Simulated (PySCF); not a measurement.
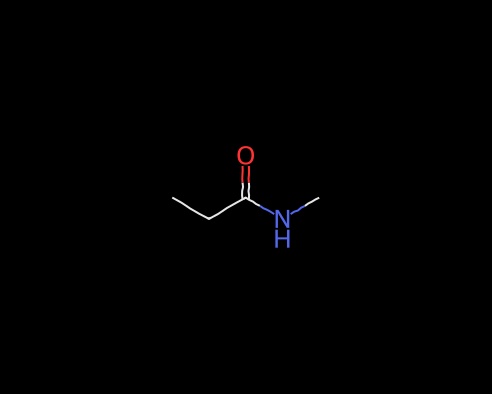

> Transcribe the drawing into SMILES.

CCC(=O)NC

> What is the molecular formula?

C4H9NO.

More results for the same structure follow; atom numbers are the same in all pictures, views and colours differ. Computed geometry: PBE0-D3(BJ)/def2-TZVP optimisation. No frequency run is at hand to confirm it as a minimum.

**Geometry**

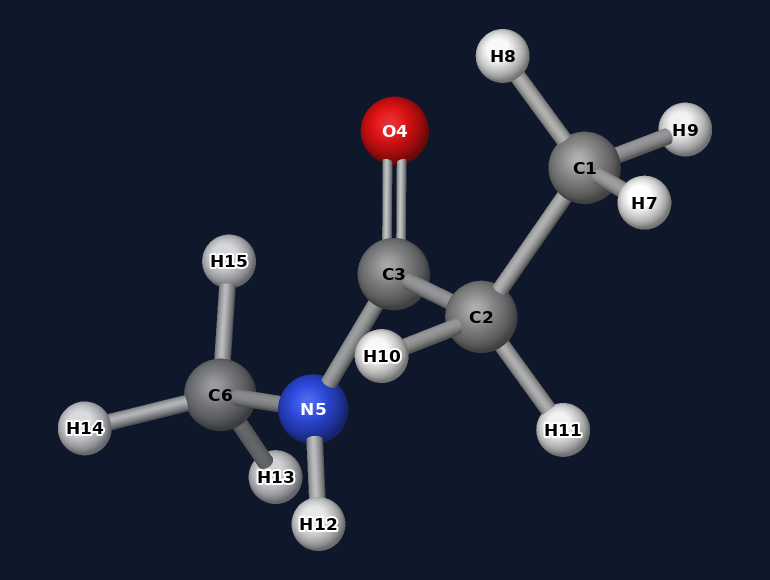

Atoms carry their numbers in the input. No frequency run is at hand to confirm it as a minimum.

Give these bond angles: C1–C2–C3, C1–C2–H10, C1–C2–H11, C2–C1–H7, C2–C1–H8, C2–C3–O4, C2–C3–N5, C3–C2–H10, C3–C2–H11, O4–C3–N5, N5–C6–H14, C6–N5–H12.

```
    angle  degrees
 C1–C2–C3    112.7
C1–C2–H10    110.6
C1–C2–H11    110.8
 C2–C1–H7    110.6
 C2–C1–H8    110.8
 C2–C3–O4    122.8
 C2–C3–N5    114.3
C3–C2–H10    107.8
C3–C2–H11    108.6
 O4–C3–N5    122.9
N5–C6–H14    111.5
C6–N5–H12    119.0
```

**Charges**

The questions are on ESP-fitted charges. No frequency run is at hand to confirm it as a minimum. Properties computed with PBE0/pcSseg-2, gas phase (PySCF 2.14.0).

> Which atom carries the highest charge (most positive or least negative)?

C3 (0.50 e).

> And the lowest?

O4 (−0.53 e).

Give the ESP-fitted charges atom by atom.

```tsv
atom	value (e)
C1	−0.30
C2	0.09
C3	0.50
O4	−0.53
N5	−0.42
C6	−0.08
H7	0.08
H8	0.09
H9	0.08
H10	0.00
H11	−0.01
H12	0.26
H13	0.07
H14	0.06
H15	0.10
```

**Electronic properties**

No frequency run is at hand to confirm it as a minimum. Method: B97-2/pcSseg-2, gas phase (PySCF 2.14.0).

> Give the HOMO energy (Kohn–Sham orbital) at this level.

−6.97 eV.

> Give the dipole moment at this level.

3.68 D.

> Estimate the HOMO–LUMO gap.

7.33 eV.

**NMR shielding**

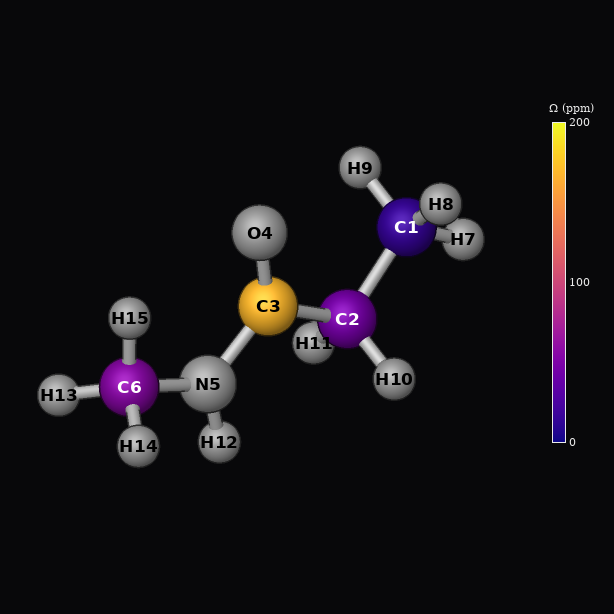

The C atoms are coloured by the span of their shielding tensor. No frequency run is at hand to confirm it as a minimum. Method: GIAO WP04/pcSseg-2 NMR shielding, non-relativistic, IEF-PCM chloroform (PySCF 2.14.0). Principal shieldings σ11 ≤ σ22 ≤ σ33, span Ω = σ33 − σ11, skew κ = 3(σiso − σ22)/Ω.

> Which C atom has the most anisotropic shielding?

C3, with a span of 169 ppm.

Give the shielding tensors of the C atoms.

| atom | σ11 | σ22 | σ33 | σiso | Ω | κ |
| --- | --- | --- | --- | --- | --- | --- |
| C1 | 155.7 | 160.3 | 170.9 | 162.3 | 15.3 | 0.39 |
| C2 | 120.7 | 134.6 | 167.4 | 140.9 | 46.7 | 0.40 |
| C3 | −92.7 | −12.0 | 76.8 | −9.3 | 169.5 | 0.05 |
| C6 | 118.2 | 146.4 | 173.8 | 146.1 | 55.6 | −0.01 |

Shieldings and span in ppm.

**Bond orders**

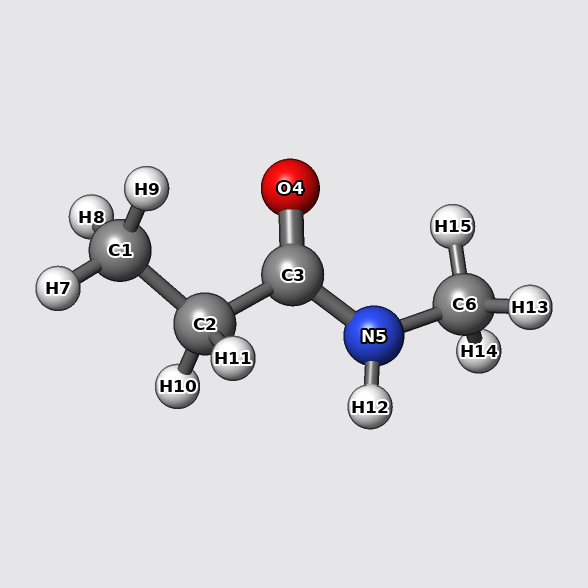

The thickness of each stick grows with its Mayer bond order. No frequency run is at hand to confirm it as a minimum. Method: PBE0/pcSseg-2 (PySCF 2.14.0).

List the Mayer bond orders of C1–C2, C1–H7, C1–H8, C1–H9, C2–C3, C2–H10, C2–H11, C3–O4, C3–N5, N5–C6, N5–H12, C6–H13, C6–H14, C6–H15. Atoms whose distances differ by more than 0.02 Å in this geometry are listed apart.

```csv
bond,Mayer order,length (Å)
C1–C2,1.00,1.514
C1–H7,1.00,1.092
C1–H8,1.00,1.090
C1–H9,1.00,1.091
C2–C3,0.95,1.518
C2–H10,0.98,1.096
C2–H11,0.98,1.096
C3–O4,1.88,1.215
C3–N5,1.26,1.358
N5–C6,0.92,1.439
N5–H12,0.99,1.005
C6–H13,0.99,1.093
C6–H14,0.99,1.093
C6–H15,0.99,1.089
```

Wall-clock times with 15 atoms in the input: B97-2/pcSseg-2 NMR shielding, 47 s; WP04/pcSseg-2 NMR shielding, 50 s; PBE0/pcSseg-2 NMR shielding, 58 s; PBE0-D3(BJ)/def2-TZVP geometry optimisation, 4.1 min. They ran on one thread of Arm Neoverse V1. The times give a sense of scale, and aren't a controlled comparison. The hosts were shared, so the times are rough.
